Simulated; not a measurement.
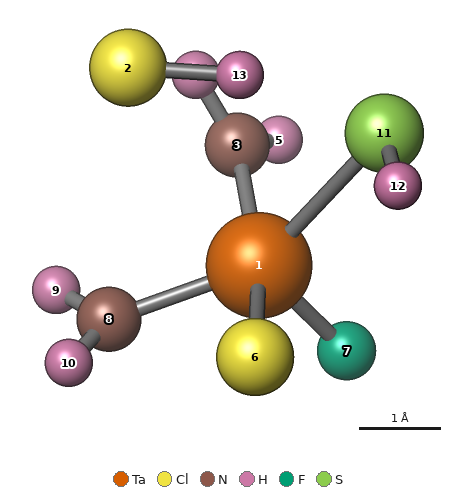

Fig. 1: The starting structure (ball-and-stick view, seen at a tilt; atoms are numbered from 1 in the order of the input). Sticks mark near contacts.

# TaN2H6SCl2F: molecular dynamics (part 1 of 5)

System: TaN2H6SCl2F.
Method: RKS PBE/def2-SVP.

It belongs to a series of runs on one base structure; here: dynamics from the highest image of the converged band. Figures and captions count atoms from 1; the log counts them from 0 in places.

## Input file
```yaml
crystal:
  periodic: [false, false, false]
  atoms:
    - { symbol: Ta, position_ang: [-0.46183, 0.274551, -0.233979] }
    - { symbol: Cl, position_ang: [2.587195, -0.946188, 0.058811] }
    - { symbol: "N", position_ang: [0.168866, 0.494284, 1.628262] }
    - { symbol: H, position_ang: [1.065388, 0.162854, 2.008719] }
    - { symbol: H, position_ang: [-0.303518, 1.11457, 2.300536] }
    - { symbol: Cl, position_ang: [-0.321221, -0.276765, -2.548559] }
    - { symbol: F, position_ang: [-2.063151, 1.229874, -0.057578] }
    - { symbol: "N", position_ang: [-0.898802, -1.648185, 0.011026] }
    - { symbol: H, position_ang: [-0.876236, -2.117105, 0.922572] }
    - { symbol: H, position_ang: [-0.919869, -2.335698, -0.749788] }
    - { symbol: S, position_ang: [1.353156, 1.988337, -0.777315] }
    - { symbol: H, position_ang: [1.402296, 1.864417, -2.133684] }
    - { symbol: H, position_ang: [2.389629, 0.362855, -0.366524] }
basis:
  gaussian: { orbitals: def2-SVP }
hamiltonian:
  xc: pbe
md:
  timestep: 0.5
  n_steps: 200
  ensemble: nve
  temperature: 100.0
  initial_velocities: maxwell_boltzmann
  seed: 8247
```

Hardware: 4 threads of Intel Xeon @ 2.50GHz (Skylake/Cascade Lake), 189 GiB of memory available, shared host.

Launch command:
```bash
dft run input.yaml --threads 4 --pin off --max-ram 5120MiB --backend cpu --events-out ev --progress --plain --runs-dir out
```

## What the program printed
```
Engine: dft, x86_64-unknown-linux-gnu
Functional definition: PBE
  parameter kappa = 0.804
  parameter beta = 0.06672455060314922
  exchange = pbe_x(kappa = kappa, mu = beta*pi^2/3)
  correlation = pbe_c(beta = beta)
1739 factors; their error is unknown
mean field evaluation 1: about -43179.6521 eV, gradient 9.5e1 eV
mean field evaluation 2: about -42992.2441 eV, gradient 2.6e2 eV
mean field evaluation 4: about -43194.5189 eV, gradient 3.7e1 eV
mean field evaluation 8: about -43198.1705 eV, gradient 6.3e-1 eV
mean field evaluation 16: about -43198.0739 eV, gradient 4.0e-3 eV
mean field -43198.07386463 eV, -1587.4999338189 hartree, gradient 5.1e-5 eV, S^2 0.000000; 0 other end points of the search recorded, 0 dependent functions left out
the calculation of the forces begins
reference -43198.07392845 eV, -1587.4999361644 hartree; 46, 46 occupied and 112, 112 virtual orbitals, 1739 factors
md step     0: t =     0.00 fs  T =   100.0 K  F+E_penalty+E_count = -43198.07386463 eV  E_kin = 0.142186 eV  conserved = -43197.93167863 eV  (34 SCF iters)
these checks for a lower state are left out or cut short: starts, cluster_reference, orbital_swaps, neighbouring_geometries, increment
1739 factors; their error is unknown
mean field -43198.07018930 eV, -1587.4997987533 hartree, gradient 1.8e-5 eV, S^2 0.000000; 0 other end points of the search recorded, 0 dependent functions left out
the calculation of the forces begins
reference -43198.07025313 eV, -1587.4998010987 hartree; 46, 46 occupied and 112, 112 virtual orbitals, 1739 factors
md step     1: t =     0.50 fs  T =    97.5 K  F+E_penalty+E_count = -43198.07018930 eV  E_kin = 0.138593 eV  conserved = -43197.93159626 eV  (36 SCF iters)
[... from here on the SCF iterations and repeated set-up lines of each step are left out, up to the last step ...]
md step     2: t =     1.00 fs  T =    90.7 K  F+E_penalty+E_count = -43198.06037930 eV  E_kin = 0.129003 eV  conserved = -43197.93137636 eV  (34 SCF iters)
md step     3: t =     1.50 fs  T =    82.1 K  F+E_penalty+E_count = -43198.04787151 eV  E_kin = 0.116764 eV  conserved = -43197.93110731 eV  (34 SCF iters)
md step     4: t =     2.00 fs  T =    74.5 K  F+E_penalty+E_count = -43198.03686651 eV  E_kin = 0.105970 eV  conserved = -43197.93089694 eV  (35 SCF iters)
md step     5: t =     2.50 fs  T =    70.2 K  F+E_penalty+E_count = -43198.03065015 eV  E_kin = 0.099823 eV  conserved = -43197.93082738 eV  (35 SCF iters)
md step     6: t =     3.00 fs  T =    69.9 K  F+E_penalty+E_count = -43198.03031836 eV  E_kin = 0.099399 eV  conserved = -43197.93091896 eV  (35 SCF iters)
md step     7: t =     3.50 fs  T =    72.7 K  F+E_penalty+E_count = -43198.03445603 eV  E_kin = 0.103332 eV  conserved = -43197.93112391 eV  (35 SCF iters)
md step     8: t =     4.00 fs  T =    76.3 K  F+E_penalty+E_count = -43198.03986960 eV  E_kin = 0.108517 eV  conserved = -43197.93135248 eV  (35 SCF iters)
md step     9: t =     4.50 fs  T =    78.4 K  F+E_penalty+E_count = -43198.04298522 eV  E_kin = 0.111473 eV  conserved = -43197.93151182 eV  (36 SCF iters)
md step    10: t =     5.00 fs  T =    77.2 K  F+E_penalty+E_count = -43198.04130658 eV  E_kin = 0.109767 eV  conserved = -43197.93153943 eV  (36 SCF iters)
md step    11: t =     5.50 fs  T =    72.4 K  F+E_penalty+E_count = -43198.03440377 eV  E_kin = 0.102982 eV  conserved = -43197.93142225 eV  (36 SCF iters)
md step    12: t =     6.00 fs  T =    65.3 K  F+E_penalty+E_count = -43198.02411272 eV  E_kin = 0.092909 eV  conserved = -43197.93120387 eV  (36 SCF iters)
md step    13: t =     6.50 fs  T =    58.3 K  F+E_penalty+E_count = -43198.01383620 eV  E_kin = 0.082861 eV  conserved = -43197.93097507 eV  (35 SCF iters)
md step    14: t =     7.00 fs  T =    53.6 K  F+E_penalty+E_count = -43198.00712036 eV  E_kin = 0.076281 eV  conserved = -43197.93083959 eV  (36 SCF iters)
md step    15: t =     7.50 fs  T =    52.9 K  F+E_penalty+E_count = -43198.00605504 eV  E_kin = 0.075193 eV  conserved = -43197.93086247 eV  (35 SCF iters)
md step    16: t =     8.00 fs  T =    55.7 K  F+E_penalty+E_count = -43198.01028130 eV  E_kin = 0.079249 eV  conserved = -43197.93103252 eV  (35 SCF iters)
md step    17: t =     8.50 fs  T =    60.4 K  F+E_penalty+E_count = -43198.01716287 eV  E_kin = 0.085895 eV  conserved = -43197.93126836 eV  (35 SCF iters)
md step    18: t =     9.00 fs  T =    64.4 K  F+E_penalty+E_count = -43198.02303018 eV  E_kin = 0.091566 eV  conserved = -43197.93146396 eV  (35 SCF iters)
md step    19: t =     9.50 fs  T =    65.6 K  F+E_penalty+E_count = -43198.02481858 eV  E_kin = 0.093279 eV  conserved = -43197.93153979 eV  (36 SCF iters)
md step    20: t =    10.00 fs  T =    63.2 K  F+E_penalty+E_count = -43198.02131724 eV  E_kin = 0.089846 eV  conserved = -43197.93147154 eV  (35 SCF iters)
md step    21: t =    10.50 fs  T =    57.9 K  F+E_penalty+E_count = -43198.01356357 eV  E_kin = 0.082270 eV  conserved = -43197.93129324 eV  (35 SCF iters)
md step    22: t =    11.00 fs  T =    51.5 K  F+E_penalty+E_count = -43198.00432033 eV  E_kin = 0.073239 eV  conserved = -43197.93108115 eV  (35 SCF iters)
md step    23: t =    11.50 fs  T =    46.4 K  F+E_penalty+E_count = -43197.99688013 eV  E_kin = 0.065954 eV  conserved = -43197.93092584 eV  (36 SCF iters)
md step    24: t =    12.00 fs  T =    44.1 K  F+E_penalty+E_count = -43197.99365241 eV  E_kin = 0.062757 eV  conserved = -43197.93089535 eV  (36 SCF iters)
md step    25: t =    12.50 fs  T =    45.1 K  F+E_penalty+E_count = -43197.99511040 eV  E_kin = 0.064107 eV  conserved = -43197.93100350 eV  (35 SCF iters)
md step    26: t =    13.00 fs  T =    48.1 K  F+E_penalty+E_count = -43197.99957855 eV  E_kin = 0.068376 eV  conserved = -43197.93120250 eV  (36 SCF iters)
md step    27: t =    13.50 fs  T =    51.0 K  F+E_penalty+E_count = -43198.00397113 eV  E_kin = 0.072566 eV  conserved = -43197.93140549 eV  (36 SCF iters)
md step    28: t =    14.00 fs  T =    51.8 K  F+E_penalty+E_count = -43198.00514066 eV  E_kin = 0.073616 eV  conserved = -43197.93152497 eV  (36 SCF iters)
md step    29: t =    14.50 fs  T =    49.0 K  F+E_penalty+E_count = -43198.00124512 eV  E_kin = 0.069738 eV  conserved = -43197.93150703 eV  (36 SCF iters)
md step    30: t =    15.00 fs  T =    43.1 K  F+E_penalty+E_count = -43197.99259264 eV  E_kin = 0.061242 eV  conserved = -43197.93135113 eV  (36 SCF iters)
md step    31: t =    15.50 fs  T =    35.5 K  F+E_penalty+E_count = -43197.98164161 eV  E_kin = 0.050528 eV  conserved = -43197.93111377 eV  (36 SCF iters)
md step    32: t =    16.00 fs  T =    29.0 K  F+E_penalty+E_count = -43197.97210450 eV  E_kin = 0.041213 eV  conserved = -43197.93089192 eV  (35 SCF iters)
md step    33: t =    16.50 fs  T =    25.8 K  F+E_penalty+E_count = -43197.96743168 eV  E_kin = 0.036648 eV  conserved = -43197.93078412 eV  (36 SCF iters)
md step    34: t =    17.00 fs  T =    27.0 K  F+E_penalty+E_count = -43197.96929591 eV  E_kin = 0.038456 eV  conserved = -43197.93084010 eV  (36 SCF iters)
md step    35: t =    17.50 fs  T =    32.2 K  F+E_penalty+E_count = -43197.97683036 eV  E_kin = 0.045797 eV  conserved = -43197.93103306 eV  (36 SCF iters)
md step    36: t =    18.00 fs  T =    39.2 K  F+E_penalty+E_count = -43197.98703570 eV  E_kin = 0.055760 eV  conserved = -43197.93127543 eV  (35 SCF iters)
md step    37: t =    18.50 fs  T =    45.5 K  F+E_penalty+E_count = -43197.99612378 eV  E_kin = 0.064658 eV  conserved = -43197.93146618 eV  (35 SCF iters)
md step    38: t =    19.00 fs  T =    48.9 K  F+E_penalty+E_count = -43198.00108760 eV  E_kin = 0.069551 eV  conserved = -43197.93153618 eV  (36 SCF iters)
md step    39: t =    19.50 fs  T =    48.8 K  F+E_penalty+E_count = -43198.00080042 eV  E_kin = 0.069332 eV  conserved = -43197.93146834 eV  (36 SCF iters)
md step    40: t =    20.00 fs  T =    45.7 K  F+E_penalty+E_count = -43197.99630419 eV  E_kin = 0.065009 eV  conserved = -43197.93129514 eV  (36 SCF iters)
md step    41: t =    20.50 fs  T =    41.6 K  F+E_penalty+E_count = -43197.99030372 eV  E_kin = 0.059219 eV  conserved = -43197.93108473 eV  (36 SCF iters)
md step    42: t =    21.00 fs  T =    38.8 K  F+E_penalty+E_count = -43197.98608883 eV  E_kin = 0.055169 eV  conserved = -43197.93091954 eV  (36 SCF iters)
md step    43: t =    21.50 fs  T =    38.9 K  F+E_penalty+E_count = -43197.98623617 eV  E_kin = 0.055368 eV  conserved = -43197.93086776 eV  (36 SCF iters)
md step    44: t =    22.00 fs  T =    42.6 K  F+E_penalty+E_count = -43197.99154811 eV  E_kin = 0.060594 eV  conserved = -43197.93095406 eV  (35 SCF iters)
md step    45: t =    22.50 fs  T =    48.9 K  F+E_penalty+E_count = -43198.00067792 eV  E_kin = 0.069532 eV  conserved = -43197.93114547 eV  (35 SCF iters)
md step    46: t =    23.00 fs  T =    55.8 K  F+E_penalty+E_count = -43198.01064841 eV  E_kin = 0.079285 eV  conserved = -43197.93136387 eV  (35 SCF iters)
md step    47: t =    23.50 fs  T =    60.9 K  F+E_penalty+E_count = -43198.01806699 eV  E_kin = 0.086547 eV  conserved = -43197.93151975 eV  (35 SCF iters)
md step    48: t =    24.00 fs  T =    62.6 K  F+E_penalty+E_count = -43198.02051905 eV  E_kin = 0.088970 eV  conserved = -43197.93154933 eV  (35 SCF iters)
md step    49: t =    24.50 fs  T =    60.6 K  F+E_penalty+E_count = -43198.01755669 eV  E_kin = 0.086115 eV  conserved = -43197.93144125 eV  (35 SCF iters)
md step    50: t =    25.00 fs  T =    56.0 K  F+E_penalty+E_count = -43198.01086768 eV  E_kin = 0.079624 eV  conserved = -43197.93124357 eV  (35 SCF iters)
md step    51: t =    25.50 fs  T =    51.0 K  F+E_penalty+E_count = -43198.00352063 eV  E_kin = 0.072475 eV  conserved = -43197.93104612 eV  (34 SCF iters)
md step    52: t =    26.00 fs  T =    47.6 K  F+E_penalty+E_count = -43197.99857695 eV  E_kin = 0.067639 eV  conserved = -43197.93093797 eV  (34 SCF iters)
md step    53: t =    26.50 fs  T =    47.0 K  F+E_penalty+E_count = -43197.99772082 eV  E_kin = 0.066759 eV  conserved = -43197.93096137 eV  (35 SCF iters)
md step    54: t =    27.00 fs  T =    48.9 K  F+E_penalty+E_count = -43198.00060999 eV  E_kin = 0.069519 eV  conserved = -43197.93109074 eV  (35 SCF iters)
md step    55: t =    27.50 fs  T =    52.0 K  F+E_penalty+E_count = -43198.00525431 eV  E_kin = 0.074000 eV  conserved = -43197.93125393 eV  (36 SCF iters)
md step    56: t =    28.00 fs  T =    54.7 K  F+E_penalty+E_count = -43198.00911377 eV  E_kin = 0.077738 eV  conserved = -43197.93137605 eV  (36 SCF iters)
md step    57: t =    28.50 fs  T =    55.5 K  F+E_penalty+E_count = -43198.01026447 eV  E_kin = 0.078852 eV  conserved = -43197.93141286 eV  (36 SCF iters)
md step    58: t =    29.00 fs  T =    54.0 K  F+E_penalty+E_count = -43198.00811215 eV  E_kin = 0.076753 eV  conserved = -43197.93135940 eV  (36 SCF iters)
md step    59: t =    29.50 fs  T =    50.8 K  F+E_penalty+E_count = -43198.00349856 eV  E_kin = 0.072258 eV  conserved = -43197.93124013 eV  (36 SCF iters)
md step    60: t =    30.00 fs  T =    47.3 K  F+E_penalty+E_count = -43197.99831852 eV  E_kin = 0.067220 eV  conserved = -43197.93109840 eV  (36 SCF iters)
md step    61: t =    30.50 fs  T =    44.9 K  F+E_penalty+E_count = -43197.99482110 eV  E_kin = 0.063834 eV  conserved = -43197.93098686 eV  (34 SCF iters)
md step    62: t =    31.00 fs  T =    44.9 K  F+E_penalty+E_count = -43197.99476452 eV  E_kin = 0.063810 eV  conserved = -43197.93095403 eV  (36 SCF iters)
md step    63: t =    31.50 fs  T =    47.6 K  F+E_penalty+E_count = -43197.99865528 eV  E_kin = 0.067631 eV  conserved = -43197.93102393 eV  (34 SCF iters)
md step    64: t =    32.00 fs  T =    52.2 K  F+E_penalty+E_count = -43198.00539078 eV  E_kin = 0.074213 eV  conserved = -43197.93117803 eV  (35 SCF iters)
md step    65: t =    32.50 fs  T =    57.1 K  F+E_penalty+E_count = -43198.01256428 eV  E_kin = 0.081208 eV  conserved = -43197.93135625 eV  (36 SCF iters)
md step    66: t =    33.00 fs  T =    60.4 K  F+E_penalty+E_count = -43198.01740224 eV  E_kin = 0.085921 eV  conserved = -43197.93148173 eV  (36 SCF iters)
md step    67: t =    33.50 fs  T =    60.8 K  F+E_penalty+E_count = -43198.01795290 eV  E_kin = 0.086456 eV  conserved = -43197.93149679 eV  (36 SCF iters)
md step    68: t =    34.00 fs  T =    58.1 K  F+E_penalty+E_count = -43198.01397302 eV  E_kin = 0.082581 eV  conserved = -43197.93139186 eV  (36 SCF iters)
md step    69: t =    34.50 fs  T =    53.3 K  F+E_penalty+E_count = -43198.00706935 eV  E_kin = 0.075856 eV  conserved = -43197.93121332 eV  (36 SCF iters)
md step    70: t =    35.00 fs  T =    48.5 K  F+E_penalty+E_count = -43197.99998110 eV  E_kin = 0.068937 eV  conserved = -43197.93104376 eV  (36 SCF iters)
md step    71: t =    35.50 fs  T =    45.3 K  F+E_penalty+E_count = -43197.99531333 eV  E_kin = 0.064353 eV  conserved = -43197.93096067 eV  (36 SCF iters)
md step    72: t =    36.00 fs  T =    44.6 K  F+E_penalty+E_count = -43197.99435116 eV  E_kin = 0.063355 eV  conserved = -43197.93099578 eV  (35 SCF iters)
md step    73: t =    36.50 fs  T =    46.0 K  F+E_penalty+E_count = -43197.99656834 eV  E_kin = 0.065447 eV  conserved = -43197.93112123 eV  (35 SCF iters)
md step    74: t =    37.00 fs  T =    48.4 K  F+E_penalty+E_count = -43198.00003551 eV  E_kin = 0.068763 eV  conserved = -43197.93127238 eV  (36 SCF iters)
md step    75: t =    37.50 fs  T =    49.9 K  F+E_penalty+E_count = -43198.00240078 eV  E_kin = 0.071015 eV  conserved = -43197.93138612 eV  (36 SCF iters)
md step    76: t =    38.00 fs  T =    49.5 K  F+E_penalty+E_count = -43198.00187233 eV  E_kin = 0.070445 eV  conserved = -43197.93142722 eV  (35 SCF iters)
md step    77: t =    38.50 fs  T =    46.7 K  F+E_penalty+E_count = -43197.99779405 eV  E_kin = 0.066403 eV  conserved = -43197.93139108 eV  (36 SCF iters)
md step    78: t =    39.00 fs  T =    41.8 K  F+E_penalty+E_count = -43197.99074321 eV  E_kin = 0.059450 eV  conserved = -43197.93129364 eV  (36 SCF iters)
md step    79: t =    39.50 fs  T =    36.0 K  F+E_penalty+E_count = -43197.98228723 eV  E_kin = 0.051125 eV  conserved = -43197.93116199 eV  (36 SCF iters)
md step    80: t =    40.00 fs  T =    30.6 K  F+E_penalty+E_count = -43197.97453450 eV  E_kin = 0.043501 eV  conserved = -43197.93103312 eV  (36 SCF iters)
md step    81: t =    40.50 fs  T =    27.1 K  F+E_penalty+E_count = -43197.96952757 eV  E_kin = 0.038577 eV  conserved = -43197.93095064 eV  (35 SCF iters)
md step    82: t =    41.00 fs  T =    26.4 K  F+E_penalty+E_count = -43197.96855237 eV  E_kin = 0.037601 eV  conserved = -43197.93095125 eV  (36 SCF iters)
md step    83: t =    41.50 fs  T =    28.5 K  F+E_penalty+E_count = -43197.97158364 eV  E_kin = 0.040541 eV  conserved = -43197.93104288 eV  (35 SCF iters)
md step    84: t =    42.00 fs  T =    32.3 K  F+E_penalty+E_count = -43197.97718573 eV  E_kin = 0.045994 eV  conserved = -43197.93119214 eV  (36 SCF iters)
md step    85: t =    42.50 fs  T =    36.4 K  F+E_penalty+E_count = -43197.98304342 eV  E_kin = 0.051709 eV  conserved = -43197.93133463 eV  (36 SCF iters)
md step    86: t =    43.00 fs  T =    39.1 K  F+E_penalty+E_count = -43197.98695285 eV  E_kin = 0.055546 eV  conserved = -43197.93140664 eV  (35 SCF iters)
md step    87: t =    43.50 fs  T =    39.7 K  F+E_penalty+E_count = -43197.98779490 eV  E_kin = 0.056416 eV  conserved = -43197.93137886 eV  (36 SCF iters)
md step    88: t =    44.00 fs  T =    38.5 K  F+E_penalty+E_count = -43197.98597720 eV  E_kin = 0.054703 eV  conserved = -43197.93127375 eV  (36 SCF iters)
md step    89: t =    44.50 fs  T =    36.5 K  F+E_penalty+E_count = -43197.98309314 eV  E_kin = 0.051940 eV  conserved = -43197.93115269 eV  (36 SCF iters)
md step    90: t =    45.00 fs  T =    35.1 K  F+E_penalty+E_count = -43197.98098909 eV  E_kin = 0.049909 eV  conserved = -43197.93108013 eV  (36 SCF iters)
md step    91: t =    45.50 fs  T =    35.0 K  F+E_penalty+E_count = -43197.98078681 eV  E_kin = 0.049701 eV  conserved = -43197.93108535 eV  (36 SCF iters)
md step    92: t =    46.00 fs  T =    36.1 K  F+E_penalty+E_count = -43197.98242940 eV  E_kin = 0.051280 eV  conserved = -43197.93114975 eV  (36 SCF iters)
md step    93: t =    46.50 fs  T =    37.8 K  F+E_penalty+E_count = -43197.98494285 eV  E_kin = 0.053716 eV  conserved = -43197.93122722 eV  (35 SCF iters)
md step    94: t =    47.00 fs  T =    39.3 K  F+E_penalty+E_count = -43197.98712035 eV  E_kin = 0.055842 eV  conserved = -43197.93127874 eV  (36 SCF iters)
md step    95: t =    47.50 fs  T =    40.0 K  F+E_penalty+E_count = -43197.98812800 eV  E_kin = 0.056837 eV  conserved = -43197.93129148 eV  (36 SCF iters)
md step    96: t =    48.00 fs  T =    39.7 K  F+E_penalty+E_count = -43197.98772721 eV  E_kin = 0.056452 eV  conserved = -43197.93127503 eV  (36 SCF iters)
md step    97: t =    48.50 fs  T =    38.6 K  F+E_penalty+E_count = -43197.98615718 eV  E_kin = 0.054913 eV  conserved = -43197.93124370 eV  (36 SCF iters)
md step    98: t =    49.00 fs  T =    37.1 K  F+E_penalty+E_count = -43197.98392465 eV  E_kin = 0.052720 eV  conserved = -43197.93120475 eV  (36 SCF iters)
md step    99: t =    49.50 fs  T =    35.5 K  F+E_penalty+E_count = -43197.98167540 eV  E_kin = 0.050514 eV  conserved = -43197.93116143 eV  (35 SCF iters)
md step   100: t =    50.00 fs  T =    34.5 K  F+E_penalty+E_count = -43197.98011294 eV  E_kin = 0.048989 eV  conserved = -43197.93112405 eV  (35 SCF iters)
md step   101: t =    50.50 fs  T =    34.3 K  F+E_penalty+E_count = -43197.97982230 eV  E_kin = 0.048710 eV  conserved = -43197.93111214 eV  (36 SCF iters)
md step   102: t =    51.00 fs  T =    35.1 K  F+E_penalty+E_count = -43197.98097850 eV  E_kin = 0.049838 eV  conserved = -43197.93114089 eV  (35 SCF iters)
md step   103: t =    51.50 fs  T =    36.5 K  F+E_penalty+E_count = -43197.98313742 eV  E_kin = 0.051935 eV  conserved = -43197.93120287 eV  (36 SCF iters)
md step   104: t =    52.00 fs  T =    38.1 K  F+E_penalty+E_count = -43197.98536636 eV  E_kin = 0.054102 eV  conserved = -43197.93126442 eV  (36 SCF iters)
md step   105: t =    52.50 fs  T =    39.0 K  F+E_penalty+E_count = -43197.98675466 eV  E_kin = 0.055470 eV  conserved = -43197.93128482 eV  (36 SCF iters)
md step   106: t =    53.00 fs  T =    39.2 K  F+E_penalty+E_count = -43197.98701842 eV  E_kin = 0.055773 eV  conserved = -43197.93124495 eV  (36 SCF iters)
md step   107: t =    53.50 fs  T =    39.1 K  F+E_penalty+E_count = -43197.98677272 eV  E_kin = 0.055608 eV  conserved = -43197.93116501 eV  (36 SCF iters)
md step   108: t =    54.00 fs  T =    39.5 K  F+E_penalty+E_count = -43197.98722589 eV  E_kin = 0.056133 eV  conserved = -43197.93109256 eV  (35 SCF iters)
md step   109: t =    54.50 fs  T =    41.1 K  F+E_penalty+E_count = -43197.98946097 eV  E_kin = 0.058389 eV  conserved = -43197.93107226 eV  (36 SCF iters)
md step   110: t =    55.00 fs  T =    44.1 K  F+E_penalty+E_count = -43197.99377397 eV  E_kin = 0.062660 eV  conserved = -43197.93111427 eV  (36 SCF iters)
```

Time and hardware: the PBE/def2-SVP dynamics run behind this (13 atoms in its input) took 18 min of wall time on 4 threads of Intel Xeon at 2.5 GHz (Skylake/Cascade Lake). The machine was shared, and the program was a development build.
